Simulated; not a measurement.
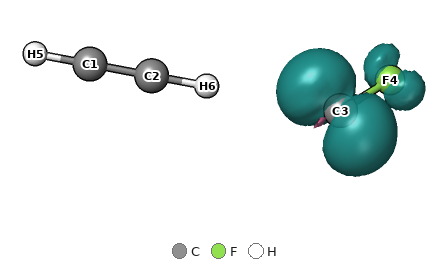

Figure. C3H2F (doublet). Isosurfaces of the spin density (α minus β) at +0.05 (teal) and −0.05 e/Å³ (pink), seen at a tilt.

Geometry: PBE0-D4/def2-TZVP; at this geometry the atoms fall into two loosely joined parts.

Level of theory: UKS PBE0-D4/def2-TZVPP.

```xyz
6

C    -0.4153    1.6750   -1.3388
C    -0.2773    0.7222   -0.6263
C     0.1679   -2.1852    1.5562
F     1.1385   -2.6445    2.2240
H    -0.5403    2.5213   -1.9726
H    -0.1501   -0.1262    0.0098
```

Describe the spin distribution.

Answer. The unpaired spin (1 electron) lies mostly on C3 (about 0.8) and F4 (about 0.1), in electrons by Hirshfeld's partition.

Run time: the PBE0-D4/def2-TZVPP run behind this (6 atoms in its input) took 7.5 s of wall time on 2 threads of Arm Neoverse V1. The host was shared with other jobs. The program was a development build.
